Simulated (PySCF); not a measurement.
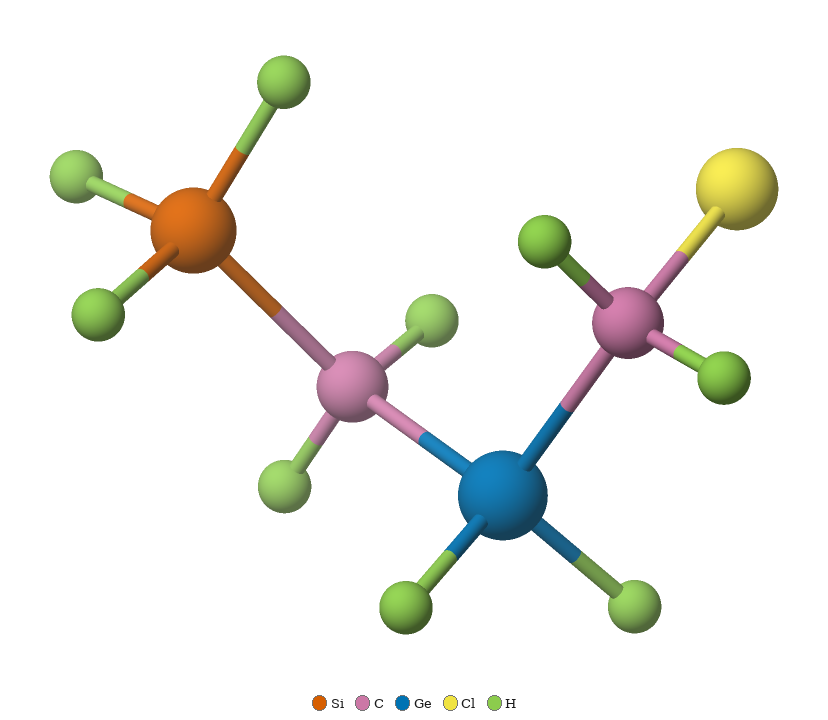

The computed structure is the end point of a GFN2-xTB optimisation. No frequency run is at hand to confirm it as a minimum. Properties computed with PBE0/def2-SVPD, gas phase (PySCF 2.14.0). Excitations: vertical, linear response.

Question: What is the HOMO energy (Kohn–Sham orbital)?

Answer: −7.95 eV.

Question: What is the mean static polarisability?

Answer: 95.8 bohr³.

Question: What is the LUMO energy (Kohn–Sham orbital)?

Answer: 0.10 eV.

Question: What is the lowest vertical singlet excitation?

Answer: 6.67 eV.

The geometry is semi-empirical. Around Ge, Si such bond lengths and angles can be off by a tenth of an ångström or more and by several degrees, and values that hang on the shape move with them.

Time and hardware: the TDDFT PBE0/def2-SVPD run behind this (14 atoms in its input) took 35 s on one thread (processor not recorded).
